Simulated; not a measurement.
This input was run:

```
crystal:
  lattice:
    - [3.3346734129, 0.0, 0.0]
    - [-1.6673367064, 2.8879118889, 0.0]
    - [0.0, 0.0, 28.2620298]
  atoms:
    - { symbol: V, position: [0.0, 0.0, 0.751092], spin: 0.68 }
    - { symbol: V, position: [0.0, 0.0, 0.0], spin: 0.7 }
    - { symbol: V, position: [0.0, 0.0, 0.248908], spin: 0.68 }
    - { symbol: Mo, position: [0.0, 0.0, 0.5] }
    - { symbol: Se, position: [0.3333333333, 0.6666666667, 0.806955] }
    - { symbol: Se, position: [0.3333333333, 0.6666666667, 0.055885] }
    - { symbol: Se, position: [0.3333333333, 0.6666666667, 0.304797] }
    - { symbol: Se, position: [0.3333333333, 0.6666666667, 0.559961] }
    - { symbol: Se, position: [0.6666666667, 0.3333333333, 0.944115] }
    - { symbol: Se, position: [0.6666666667, 0.3333333333, 0.193045] }
    - { symbol: Se, position: [0.6666666667, 0.3333333333, 0.440039] }
    - { symbol: Se, position: [0.6666666667, 0.3333333333, 0.695203] }
basis:
  ecutwfc: 420
kpoints:
  mp_grid: { grid: [12, 12, 2] }
  band_path:
    path:
      - [[0.0, 0.0, 0.0], [0.5, 0.0, 0.0], [0.33333333, 0.33333333, 0.0], [0.0, 0.0, 0.0], [0.0, 0.0, 0.5], [0.5, 0.0, 0.5], [0.33333333, 0.33333333, 0.5], [0.0, 0.0, 0.5]]
      - [[0.5, 0.0, 0.5], [0.5, 0.0, 0.0]]
      - [[0.33333333, 0.33333333, 0.5], [0.33333333, 0.33333333, 0.0]]
    npoints: 10
hamiltonian:
  xc: pbe
scf:
  occupations: { method: gaussian, width: 0.1 }
  n_extra_bands: 30
output:
  forces: true
  stress: true
  eigenvalues: true
  populations: true
  dos: { projected: true, de: 0.02, nscf_kmesh: { grid: [15, 15, 3] } }
  bader: false
  write_density: true
  write_potential: true
  elf: true
  volumetric_format: npy
magnetization:
  spin_polarized: true
checkpoint:
  read: start.run
  write: ck
  compress: false
  write_wavefunctions: false
  write_every: 100000
```

Run as:
```bash
dft run input.yaml --threads 4 --pin off --max-ram 8192MiB --backend cpu --events-out ev --progress --plain --runs-dir out
```

Predict the main features of the band structure and density of states. The path is Γ–M–K–Γ–A–L–H–A|L–M|H–K.

A metal: 4 spin-up and 9 spin-down bands cross the Fermi level along this path. At Γ the nearest levels lie 0.11 eV below and 0.25 eV above the Fermi level. The density of states at the Fermi level is about 6.1 per eV and cell (mean within 0.25 eV), or 0.5 per atom. By projected weight, the states within 0.3 eV of the Fermi level are V (65 %) and Se (25 %).

The structure is an invented one, so it need not be a known or stable phase.

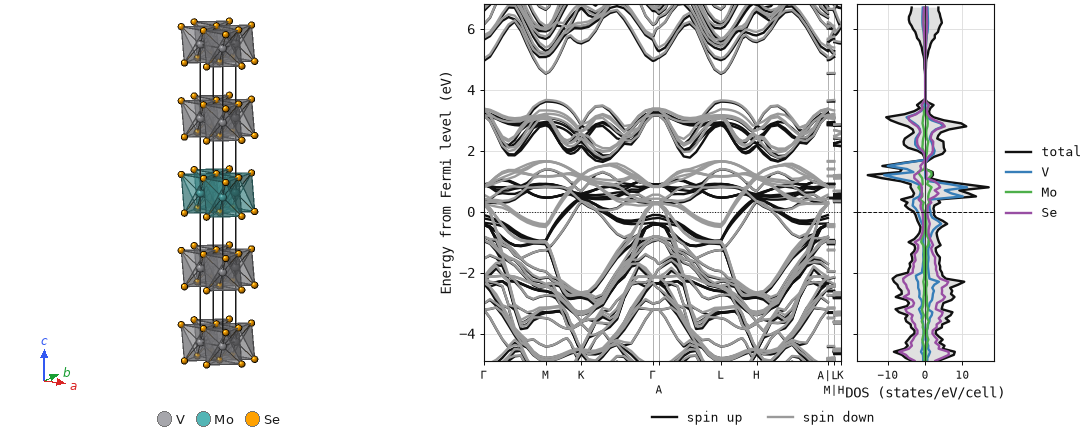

Band structure and density of states, beside the structure. Energies are counted from the Fermi level. The partial curves are projected on Löwdin-orthogonalised atomic shells. Spin-down states are drawn negative.

Run time: the PBE single point behind this (12 atoms in its input) needed 6.2 min of wall time on 4 threads of Arm Neoverse V2, with a peak memory of 5.8 GiB. The host was shared with other jobs. The program was a development build.
